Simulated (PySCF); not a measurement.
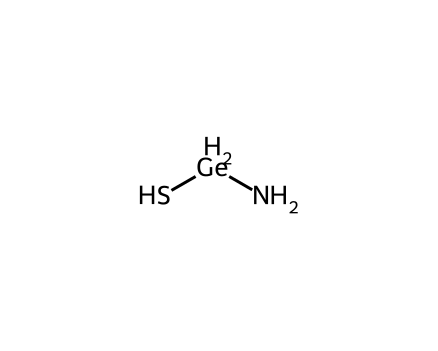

The picture comes from a calculation with PySCF.

Skeletal drawing of a molecule.

**Give its SMILES.**

[NH2][GeH2][SH]

**Give the formula, hydrogens included.**

GeH5NS.

**An optimisation with PBE0-D3(BJ)/def2-SVP gave a structure of which point group?**

C1.

The PBE0-D3(BJ)/def2-SVP geometry optimisation behind this (8 atoms in its input) took 9.7 s (wall time) on one thread (processor not recorded).
